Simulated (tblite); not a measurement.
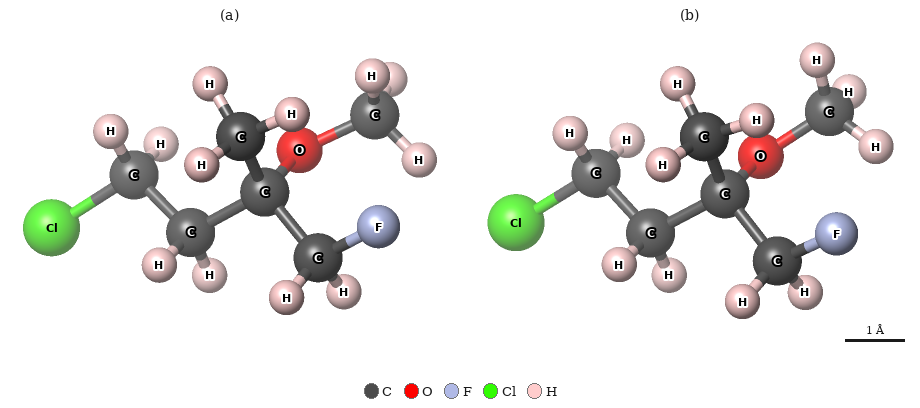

The structure of C6H12ClFO before (left) and after (right) a relaxation, at one scale.

The picture is a ball-and-stick view, seen from a free direction.

All numbers below come from tblite, GFN2-xTB geometry optimisation, gas phase. 

Summarise the run.

The atom that moves furthest after the best rigid fit is an H atom (0.46 Å). Largest moves by element: H 0.46 Å, F 0.16 Å, Cl 0.15 Å, C 0.11 Å, O 0.10 Å. Among the contacts that change: C–O 1.436 → 1.412 Å, C–F 1.356 → 1.374 Å, C–C 1.561 → 1.544 Å, C–H 1.100 → 1.086 Å. Bond angles that change, for instance: H–C–H 105.9° → 108.8°, C–C–H 112.4° → 109.7°, H–C–H 111.7° → 109.1°. Over 92 geometry steps the energy falls by 9.53 kJ/mol.

Timing: the GFN2-xTB geometry optimisation behind this (21 atoms in its input) needed 2.4 s of wall time on one thread of Intel Xeon at 2.5 GHz, with a peak memory of 0.18 GiB. The host was shared with other jobs, which can slow a run.
